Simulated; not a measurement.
# Dielectric response of NaF (001) films

How well do thin rocksalt NaF (001) films screen a perpendicular field?

Calculated with an electronic-structure code; plane-wave DFT, PBEsol, built-in PAW.

### 1. The structure

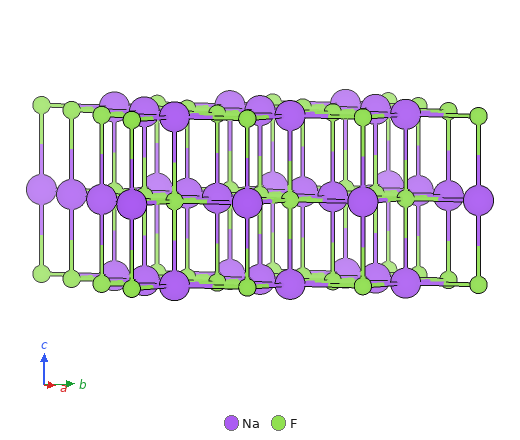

Start, viewed from the side, with the c axis up; sodium purple, fluorine green. 3×3×1 cells are drawn. Some periodic images of atoms are drawn too.

The cell holds 6 atoms: 3 Na and 3 F. Cell: a = 3.274 Å, b = 3.274 Å, c = 22.630 Å, α = 90.0°, β = 90.0°, γ = 90.0°. It derives from NaF (rocksalt NaF). Vacuum lies along c.

### 2. Relaxing the film, 6 atoms, units 3

The structure is relaxed first, because levels and dipoles at a surface follow the positions of the outer atoms.

The input, input.yaml:

```yaml
crystal:
  lattice:
    - [3.2739044, 0.0, 0.0]
    - [0.0, 3.2739044, 0.0]
    - [0.0, 0.0, 22.63]
  atoms:
    - { symbol: Na, position: [0.5, 0.5, 0.3977021653] }
    - { symbol: F, position: [0.0, 0.0, 0.3977021653] }
    - { symbol: Na, position: [0.0, 0.0, 0.5] }
    - { symbol: F, position: [0.5, 0.5, 0.5] }
    - { symbol: Na, position: [0.5, 0.5, 0.6022978347] }
    - { symbol: F, position: [0.0, 0.0, 0.6022978347] }
kpoints:
  mp_grid: { grid: [8, 8, 1] }
hamiltonian:
  xc: pbesol
scf:
  occupations: { method: fixed }
  convergence: { dr2_threshold: 1.0e-09 }
efield:
  axis: 3
  dipole_correction: true
  ramp_position: 0.97
  ramp_width: 0.06
relax:
  f_tol: 0.003
  max_steps: 100
output:
  write_potential: true
  write_density: true
  volumetric_format: npy
```

Run with:

```bash
$ dft run input.yaml --threads 4 --pin off --max-ram 6144MiB --backend cpu --events-out ev --progress --plain --runs-dir out
```

Numbers of over 12 decimals in the logs are rounded to 6 here.

Log:

```text
Engine: dft, aarch64-unknown-linux-gnu
Pseudopotentials: kind: paw
Pseudopotential: Na, paw, valence charge 9, recommended cutoff 420 eV (normal), Na.paw
Pseudopotential: F, paw, valence charge 7, recommended cutoff 420 eV (normal), F.paw
Functional definition: PBEsol
  exchange = pbesol_x
  correlation = pbesol_c
Crystal: 6 atoms, lattice volume = 242.559 Å³
Basis set: ecut = 420 eV, 4779 PW (Γ), exchange–correlation on 48×48×320 points (8 copies of the dense FFT grid, shifted against one another)
Bands: 30, of which v1, the nominal top of the filled ones, is band 24 counted from 1 (23 counted from 0)
Symmetry: 8 space group operations
k-points: 15 of 64
Non-local potential: Na, projectors of the file, l = 0: 3, l = 1: 2, l = 2: 1
Non-local potential: F, projectors of the file, l = 0: 2, l = 1: 2, l = 2: 1
PAW form: soft (Blöchl's): semilocal exchange-correlation on the pseudo side does not see the compensation charge
PAW frozen core: Na, regenerated for the run's functional, and the local potential with it (the file was generated under x = pbe(κ = 0.804, μ = 0.219515), c = pbe(β = 0.066725))
PAW frozen core: F, regenerated for the run's functional, and the local potential with it (the file was generated under x = pbe(κ = 0.804, μ = 0.219515), c = pbe(β = 0.066725))
PAW one-centre angular grid: Na, 110 points (default); XC on 64 Gauss nodes
PAW one-centre angular grid: F, 110 points (default); XC on 64 Gauss nodes
Initial density: superposition of atomic densities (neutral atoms: chi_scale 0, normalization atom), corrected by the library's trained network
Initial wavefunctions: pseudopotential atomic-orbital guess
Functional: x = pbesol(κ = 0.804, μ = 0.123457), c = pbesol(β = 0.046)
SCF iter   1: F=—  HF=-6836.388369 eV  |F-HF|=—  |Δ(HF+E_count)|=         —  Δρ=6.28e-3  dr2=5.98e-2  ethr=1.77e-3  p=0.000 e·Å  D=5.67e-14 V/Å  ΔV_dip=-0.00 eV  dr2_dipole=1.06e-9  V_vac-E_F(+/−)=6.77/6.77 eV  ⟨swp⟩=4.5  Hψ=1669  notcnv=0  defer=52
efield: sawtooth ramp at fractional position 0.9700 (set: `efield.ramp_position`, or a place that a band, a saddle search or an elastic batch's reference lends), width 0.0600; the density the first Hamiltonian is built on has a dipole p = 0.000 e·Å; the dipole correction subtracts the counter field D = 5.67e-14 V/Å, which shifts the + side's vacuum level by -0.00 eV against the − side's; the planar-averaged density in the ramp window peaks in size at 1.6e-5 e/Å³
preconditioner: auto → Resta (q_TF=auto, 2.083 Å⁻¹)  ε∞=1.6  [insulator: Δε(μ)=5.551 eV  Ē_g=20.175 eV  n_scr=34 (ndim 8)  ℏωp=15.5 eV  f_vac=0.676  ε∞_Penn≈1.6  vacuum switching on, ρ_ref=3.0e-2 e/Å³]
SCF iter   2: F=—  HF=-6836.372037 eV  |F-HF|=—  |Δ(HF+E_count)|=   1.63e-2  Δρ=2.21e-3  dr2=7.12e-3  ethr=1.25e-4  p=0.000 e·Å  D=1.33e-5 V/Å  ΔV_dip=-0.00 eV  dr2_dipole=4.86e-10  V_vac-E_F(+/−)=6.89/6.89 eV  ⟨swp⟩=2.3  Hψ=786  notcnv=0  defer=60
density mixer auto → msr1: gapped (density of states about μ 0.00 of a free-electron gas's, 34 screened modes)
SCF iter   3: F=—  HF=-6836.370149 eV  |F-HF|=—  |Δ(HF+E_count)|=   1.89e-3  Δρ=2.68e-4  dr2=3.55e-4  ethr=1.48e-5  p=0.000 e·Å  D=6.70e-6 V/Å  ΔV_dip=-0.00 eV  dr2_dipole=1.23e-10  V_vac-E_F(+/−)=6.77/6.77 eV  ⟨swp⟩=2.4  Hψ=649  notcnv=0  defer=60
SCF iter   4: F=—  HF=-6836.370238 eV  |F-HF|=—  |Δ(HF+E_count)|=   8.94e-5  Δρ=1.01e-4  dr2=2.19e-5  ethr=7.40e-7  p=-0.000 e·Å  D=-5.69e-7 V/Å  ΔV_dip=0.00 eV  dr2_dipole=9.95e-13  V_vac-E_F(+/−)=6.71/6.71 eV  ⟨swp⟩=3.1  Hψ=730  notcnv=0  defer=60
SCF iter   5: F=—  HF=-6836.370264 eV  |F-HF|=—  |Δ(HF+E_count)|=   2.65e-5  Δρ=5.88e-5  dr2=4.94e-6  ethr=4.57e-8  p=-0.000 e·Å  D=-1.44e-7 V/Å  ΔV_dip=0.00 eV  dr2_dipole=1.35e-15  V_vac-E_F(+/−)=6.69/6.69 eV  ⟨swp⟩=2.5  Hψ=657  notcnv=0  defer=60
SCF iter   6: F=—  HF=-6836.370272 eV  |F-HF|=—  |Δ(HF+E_count)|=   7.80e-6  Δρ=1.41e-5  dr2=2.73e-7  ethr=1.03e-8  p=-0.000 e·Å  D=-1.60e-7 V/Å  ΔV_dip=0.00 eV  dr2_dipole=3.67e-14  V_vac-E_F(+/−)=6.69/6.69 eV  ⟨swp⟩=2.0  Hψ=647  notcnv=0  defer=60
SCF iter   7: F=—  HF=-6836.370298 eV  |F-HF|=—  |Δ(HF+E_count)|=   2.61e-5  Δρ=2.20e-6  dr2=6.46e-9  ethr=5.69e-10  p=-0.000 e·Å  D=-8.71e-8 V/Å  ΔV_dip=0.00 eV  dr2_dipole=1.25e-15  V_vac-E_F(+/−)=6.69/6.69 eV  ⟨swp⟩=2.0  Hψ=616  notcnv=0  defer=51
SCF iter   8: F=-6836.370298 eV  HF=-6836.370298 eV  |F-HF|=1.00e-9  |Δ(HF+E_count)|=   1.04e-7  Δρ=3.32e-7  dr2=1.91e-10  ethr=2.08e-12  p=-0.000 e·Å  D=-4.54e-8 V/Å  ΔV_dip=0.00 eV  dr2_dipole=4.34e-15  V_vac-E_F(+/−)=6.69/6.69 eV  ⟨swp⟩=7.1  Hψ=2385  notcnv=0
SCF 1 converged in 8 iterations: F = -6836.370298 eV  dr2 = 1.91e-10
  greatest PAW one-centre occupation: 0.999 electrons in one spin orbital (limit 2), on the Na atom at site 2 (counted from 0), in its partial waves of l = 0
relax step   1: F+E_penalty+E_count = -6836.37029844 eV  Δ(F+E_penalty+E_count) = +0.000e0 eV  max|allowed force component| = 9.012e-2 eV/Å  Δτ_max = 0.0000 Å  (8 SCF iters, accepted)
Initial density: handed on by an earlier stage of this run
Initial wavefunctions: those handed on with the density
iter 1 solved again at ethr=1.87e-6 eV; its pass at ethr=3.10e-3 eV (dr2=8.97e-4 eV) is discarded
SCF iter   1: F=—  HF=-6836.372315 eV  |F-HF|=—  |Δ(HF+E_count)|=         —  Δρ=2.24e-4  dr2=8.82e-4  ethr=1.87e-6  p=-0.000 e·Å  D=-4.54e-8 V/Å  ΔV_dip=0.00 eV  dr2_dipole=5.92e-16  V_vac-E_F(+/−)=6.69/6.69 eV  ⟨swp⟩=2.7  Hψ=1414  notcnv=0  defer=60
efield: sawtooth ramp at fractional position 0.9700 (set: `efield.ramp_position`, or a place that a band, a saddle search or an elastic batch's reference lends), width 0.0600; the density the first Hamiltonian is built on has a dipole p = -0.000 e·Å; the dipole correction subtracts the counter field D = -4.54e-8 V/Å, which shifts the + side's vacuum level by +0.00 eV against the − side's; the planar-averaged density in the ramp window peaks in size at 6.6e-7 e/Å³
preconditioner: auto → Resta (q_TF=auto, 2.083 Å⁻¹)  ε∞=1.6  [insulator: Δε(μ)=5.723 eV  Ē_g=20.387 eV  n_scr=34 (ndim 8)  ℏωp=15.5 eV  f_vac=0.677  ε∞_Penn≈1.6  vacuum switching on, ρ_ref=3.0e-2 e/Å³]
SCF iter   2: F=—  HF=-6836.372034 eV  |F-HF|=—  |Δ(HF+E_count)|=   2.81e-4  Δρ=9.04e-5  dr2=1.14e-4  ethr=1.84e-6  p=-0.000 e·Å  D=-3.42e-8 V/Å  ΔV_dip=0.00 eV  dr2_dipole=2.97e-16  V_vac-E_F(+/−)=6.75/6.75 eV  ⟨swp⟩=3.5  Hψ=613  notcnv=0  defer=60  κ⁻¹=1.0e0(r=1)
density mixer auto → broyden: gapped, where msr1 would fit the directions that read negative (density of states about μ 0.00 of a free-electron gas's, 34 screened modes)
[...]
SCF iter   2: F=—  HF=-6836.372166 eV  |F-HF|=—  |Δ(HF+E_count)|=   3.46e-6  Δρ=4.03e-5  dr2=1.06e-5  ethr=1.12e-7  p=-0.000 e·Å  D=-2.38e-8 V/Å  ΔV_dip=0.00 eV  dr2_dipole=7.57e-16  V_vac-E_F(+/−)=6.80/6.80 eV  ⟨swp⟩=2.7  Hψ=718  notcnv=0  defer=60  κ⁻¹=1.0e0(r=1)
density mixer auto → broyden: gapped, where msr1 would fit the directions that read negative (density of states about μ 0.00 of a free-electron gas's, 34 screened modes)
SCF iter   3: F=—  HF=-6836.372167 eV  |F-HF|=—  |Δ(HF+E_count)|=   9.02e-7  Δρ=1.98e-5  dr2=6.85e-7  ethr=2.22e-8  p=-0.000 e·Å  D=-6.41e-9 V/Å  ΔV_dip=0.00 eV  dr2_dipole=3.03e-15  V_vac-E_F(+/−)=6.81/6.81 eV  ⟨swp⟩=2.4  Hψ=605  notcnv=0  defer=60  κ⁻¹=8.2e-2(r=2)
SCF iter   4: F=—  HF=-6836.372198 eV  |F-HF|=—  |Δ(HF+E_count)|=   3.07e-5  Δρ=9.35e-6  dr2=1.46e-7  ethr=1.43e-9  p=-0.000 e·Å  D=-2.83e-8 V/Å  ΔV_dip=0.00 eV  dr2_dipole=4.49e-15  V_vac-E_F(+/−)=6.81/6.81 eV  ⟨swp⟩=2.0  Hψ=566  notcnv=0  defer=48  κ⁻¹=1.0e-2(r=3)
SCF iter   5: F=—  HF=-6836.372198 eV  |F-HF|=—  |Δ(HF+E_count)|=   1.24e-7  Δρ=1.35e-6  dr2=1.84e-9  ethr=3.05e-10  p=-0.000 e·Å  D=-7.46e-8 V/Å  ΔV_dip=0.00 eV  dr2_dipole=4.09e-15  V_vac-E_F(+/−)=6.82/6.82 eV  ⟨swp⟩=2.0  Hψ=558  notcnv=0  defer=55  κ⁻¹=1.9e-4(r=4)
SCF iter   6: F=-6836.372198 eV  HF=-6836.372198 eV  |F-HF|=7.38e-10  |Δ(HF+E_count)|=   5.37e-9  Δρ=5.54e-7  dr2=3.45e-10  ethr=2.08e-12  p=-0.000 e·Å  D=-4.45e-8 V/Å  ΔV_dip=0.00 eV  dr2_dipole=4.72e-15  V_vac-E_F(+/−)=6.82/6.82 eV  ⟨swp⟩=6.9  Hψ=2289  notcnv=0
SCF 3 converged in 6 iterations: F = -6836.372198 eV  dr2 = 3.45e-10
relax step   3: F+E_penalty+E_count = -6836.37219769 eV  Δ(F+E_penalty+E_count) = -1.686e-4 eV  max|allowed force component| = 4.287e-3 eV/Å  Δτ_max = 0.0055 Å  (6 SCF iters, accepted)
SCF iter   1: F=—  HF=-6836.372189 eV  |F-HF|=—  |Δ(HF+E_count)|=         —  Δρ=7.20e-5  dr2=2.21e-5  ethr=2.50e-7  p=-0.000 e·Å  D=-4.45e-8 V/Å  ΔV_dip=0.00 eV  dr2_dipole=1.84e-15  V_vac-E_F(+/−)=6.82/6.82 eV  ⟨swp⟩=2.7  Hψ=896  notcnv=0  defer=60
efield: sawtooth ramp at fractional position 0.9700 (set: `efield.ramp_position`, or a place that a band, a saddle search or an elastic batch's reference lends), width 0.0600; the density the first Hamiltonian is built on has a dipole p = -0.000 e·Å; the dipole correction subtracts the counter field D = -4.45e-8 V/Å, which shifts the + side's vacuum level by +0.00 eV against the − side's; the planar-averaged density in the ramp window peaks in size at 9.8e-7 e/Å³
preconditioner: auto → Resta (q_TF=auto, 2.083 Å⁻¹)  ε∞=1.6  [insulator: Δε(μ)=5.746 eV  Ē_g=20.442 eV  n_scr=34 (ndim 8)  ℏωp=15.5 eV  f_vac=0.677  ε∞_Penn≈1.6  vacuum switching on, ρ_ref=3.0e-2 e/Å³]
SCF iter   2: F=—  HF=-6836.372187 eV  |F-HF|=—  |Δ(HF+E_count)|=   2.34e-6  Δρ=3.02e-5  dr2=3.09e-6  ethr=4.60e-8  p=-0.000 e·Å  D=-2.60e-8 V/Å  ΔV_dip=0.00 eV  dr2_dipole=9.43e-16  V_vac-E_F(+/−)=6.81/6.81 eV  ⟨swp⟩=2.0  Hψ=691  notcnv=0  defer=57  κ⁻¹=1.0e0(r=1)
density mixer auto → broyden: gapped, where msr1 would fit the directions that read negative (density of states about μ 0.00 of a free-electron gas's, 34 screened modes)
SCF iter   3: F=—  HF=-6836.372214 eV  |F-HF|=—  |Δ(HF+E_count)|=   2.69e-5  Δρ=8.28e-6  dr2=1.10e-7  ethr=6.44e-9  p=-0.000 e·Å  D=-4.59e-8 V/Å  ΔV_dip=0.00 eV  dr2_dipole=1.70e-16  V_vac-E_F(+/−)=6.81/6.81 eV  ⟨swp⟩=2.0  Hψ=565  notcnv=0  defer=50  κ⁻¹=2.0e-2(r=2)
SCF iter   4: F=—  HF=-6836.372214 eV  |F-HF|=—  |Δ(HF+E_count)|=   4.65e-8  Δρ=3.62e-6  dr2=2.34e-8  ethr=2.28e-10  p=-0.000 e·Å  D=-5.23e-8 V/Å  ΔV_dip=0.00 eV  dr2_dipole=6.88e-16  V_vac-E_F(+/−)=6.81/6.81 eV  ⟨swp⟩=2.0  Hψ=557  notcnv=0  defer=50  κ⁻¹=4.6e-3(r=3)
SCF iter   5: F=-6836.372214 eV  HF=-6836.372214 eV  |F-HF|=1.22e-9  |Δ(HF+E_count)|=   1.27e-8  Δρ=5.77e-7  dr2=2.02e-10  ethr=2.08e-12  p=-0.000 e·Å  D=-3.93e-8 V/Å  ΔV_dip=0.00 eV  dr2_dipole=6.23e-15  V_vac-E_F(+/−)=6.82/6.82 eV  ⟨swp⟩=5.1  Hψ=2459  notcnv=0
SCF 4 converged in 5 iterations: F = -6836.372214 eV  dr2 = 2.02e-10
relax step   4: F+E_penalty+E_count = -6836.37221373 eV  Δ(F+E_penalty+E_count) = -1.604e-5 eV  max|allowed force component| = 1.571e-3 eV/Å  Δτ_max = 0.0018 Å  (5 SCF iters, accepted)
NSCF: frozen V_eff on 15 k-points
the band table was solved once a step of the walk had ended and its energy, with any forces and stress, was formed, with the checks that follow a solve (2752 applications of the Hamiltonian). They found nothing against the state; the energy, forces and stress were not computed again (output.eigenvalues in the input reference)
WARN: The output density's exchange-correlation potential varies sharply where the density is thin. Do not read a vacuum level from v_tot or v_xc, or from such a field of the output density. On a cell that repeats whose density bears no net charge and no dipole along the vacuum's axis use v_es (v_loc + v_h of the components); under efield.dipole_correction with no amplitude use v_es + v_field, which holds any externa [...]
SCF converged after 5 iterations
Stability not checked: this state was not tested for a lower state beside it, because the mixer in use, unlike msr1, does not test its closes by its own steps (another_mixer; see scf.mixing.algorithm and scf.lower_state_search)
Free energy (F): -6836.372214 eV
Harris-Foulkes:  -6836.372214 eV  (|F-HF|=1.22e-9)
Internal energy: -6836.372214 eV  (E = F + TS)
E sigma→0 (E₀):  -6836.372214 eV
Fermi energy:    -4.405915 eV
Dipole field:    D = 0.000000 V/Å  (p = 0.000000 e·Å, saw-weighted, corrected)
Work function:   Φ+ = 6.8152 eV   Φ− = 6.8152 eV
Levels:          The Fermi level and band energies are counted from a zero that moves with the ramp; work functions are not
--- Per-component energies (eV) ---
  E_band       = -959.570871
  E_kinetic    = 984.064226
  E_local      = -41858.003626  (includes V_loc(G=0)·N_el)
  E_nonlocal   = 569.219831
  E_hartree    = 20057.676941
  E_xc         = -353.728320
  E_vxc        = -456.575097  (∫ρ·V_xc dr)
  E_paw        = -1340.920037  (= ΣΔE_a)
  E_vpaw       = -313.636232  (= ΣTr[D̂ρ^β])
  E_aug_tail   = 0.006035  (compensation charges beyond the density's cutoff)
  E_efield     = 0.000000  (sawtooth field / dipole correction)
  E_vefield    = 0.000000  (∫n·V_field dr)
  E_ewald      = 15105.021327
  E_core_change = 0.291409  (= ΣΔE_core)
  E_smearing   = -0.000000  (= −TS)
  E_closure    = 0.000000  (closes the sum)
  Σ components = -6836.372214   (vs F -6836.372214, Δ=0.00e0)
--- Forces (eV/Å), atoms counted from 1 ---
  atom   1  Na     0.00000000     0.00000000     0.00007805
  atom   2  F      0.00000000     0.00000000     0.00157035
  atom   3  Na     0.00000000     0.00000000    -0.00000005
  atom   4  F     -0.00000000     0.00000000    -0.00000013
  atom   5  Na     0.00000000     0.00000000    -0.00007768
  atom   6  F     -0.00000000     0.00000000    -0.00157053
  max |Σ_I F_I| component: 7.04e-9 eV/Å
--- Band table (eV; the first three rows and the last of 15) ---
  k-point 0: bands = [... 20 lower, -4.4798, -4.4798, -4.4059, -4.4059, 1.3318, 1.6368, 2.4652, 3.1367, ... 2 higher]
  k-point 1: bands = [... 20 lower, -4.5719, -4.4859, -4.4852, -4.4206, 1.6215, 1.8680, 2.7032, 3.3760, ... 2 higher]
  k-point 2: bands = [... 20 lower, -4.6735, -4.5295, -4.4998, -4.4580, 2.3932, 2.5343, 3.4005, 4.0650, ... 2 higher]
  k-point 14: bands = [... 20 lower, -4.9225, -4.9225, -4.6390, -4.5524, 7.6786, 7.7985, 8.2430, 8.2430, ... 2 higher]
--- Relaxed structure (4 steps of the walk, 4 accepted, 0 SCFs on fresh bases) ---
  F+E_penalty+E_count = -6836.37221373 eV   max|allowed force component| = 1.571e-3 eV/Å
  atoms:
    - { symbol: Na, position: [0.5, 0.5, 0.398472] }
    - { symbol: F, position: [0, 0.0, 0.397484] }
    - { symbol: Na, position: [0, 0.0, 0.500000] }
    - { symbol: F, position: [0.5, 0.5, 0.500000] }
    - { symbol: Na, position: [0.5, 0.5, 0.601528] }
    - { symbol: F, position: [0, 0.0, 0.602516] }
```

Run time: 5.5 s. Hardware: 4 threads of Arm Neoverse V2, shared host; peak memory 0.5 GiB.

Relaxation path:

```csv
step,energy less that of the first step (eV),largest force component (eV/Å)
1,0.0000,0.0901
2,-0.0017,0.0276
3,-0.0019,0.0043
4,-0.0019,0.0016
```

The run keeps the 8 symmetry operations that it works with, so distortions that break them were not tested.

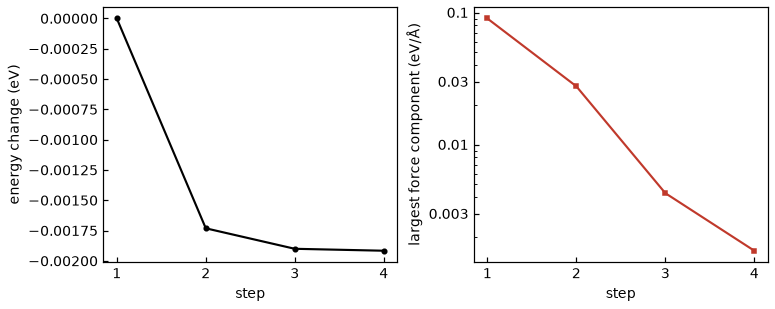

Energy and largest force along the relaxation.

The atoms that moved most (Å):

```csv
atom,dx,dy,dz,length
Na5,0.000,0.000,-0.017,0.017
Na1,0.000,0.000,0.017,0.017
```

The relaxed structure:

```cif
data_structure
_symmetry_space_group_name_H-M 'P 1'
_symmetry_Int_Tables_number 1
_cell_length_a 3.2739
_cell_length_b 3.2739
_cell_length_c 22.6300
_cell_angle_alpha 90.000
_cell_angle_beta 90.000
_cell_angle_gamma 90.000
_cell_volume 242.56
loop_
_atom_site_label
_atom_site_type_symbol
_atom_site_fract_x
_atom_site_fract_y
_atom_site_fract_z
_atom_site_occupancy
Na1 Na 0.50000 0.50000 0.39847 1
F2 F 0.00000 0.00000 0.39748 1
Na3 Na 0.00000 0.00000 0.50000 1
F4 F 0.50000 0.50000 0.50000 1
Na5 Na 0.50000 0.50000 0.60153 1
F6 F 0.00000 0.00000 0.60252 1
```

This step gave:

| Property | Result |
| --- | --- |
| gap on the k-mesh | 5.738 eV |
| dipole along the normal | 7.65e-8 e·Å |
| ionisation energy, upper face | 6.815 eV |
| electron affinity, upper face | 1.077 eV |

Running mean over 2.315 Å of the planar mean; the ramp of the sawtooth is left out. Electron's electrostatic potential energy less the highest filled level against z:

```csv
z (Å),electron's electrostatic potential energy less the highest filled level (eV)
3,6.82
4,6.82
5,6.81
6,6.81
7,6.65
8,3.06
9,1.10
10,1.02
11,1.05
12,1.04
13,1.05
14,1.23
15,5.16
16,6.77
17,6.81
18,6.82
19,6.82
```

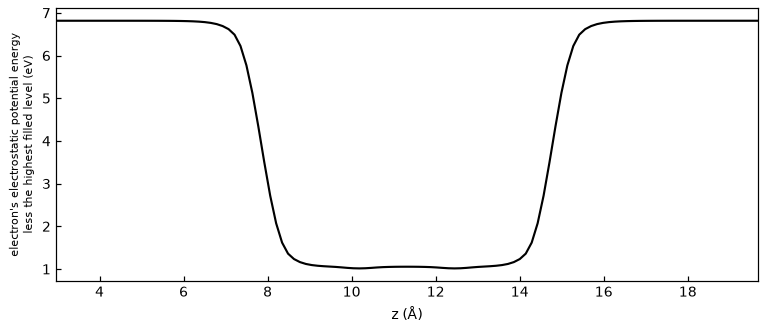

Electron's electrostatic potential energy less the highest filled level against z.

The relaxation took 4 steps and lowered the energy by 0.0019 eV; the largest force on the free atoms ends at 0.0016 eV/Å.

The gap is 5.74 eV, with the valence edge 6.82 eV and the conduction edge 1.08 eV under the upper vacuum level.

[end of part 1 of 4]

[Logs are printed without paths, hosts, clocks, repeated set-up lines and the standing remarks that a program may print on its own settings, such as how far it seeks lower states.]

[Hosts, paths, dates, database ids (printed as entryN), source tags and the programs' standing remarks are cut or masked in the printed files.]

[Maps of the electrostatic potential energy from the program leave out the sawtooth potential of an applied field or a dipole correction, so their vacuum need not be flat; planar profiles and work functions include it.]
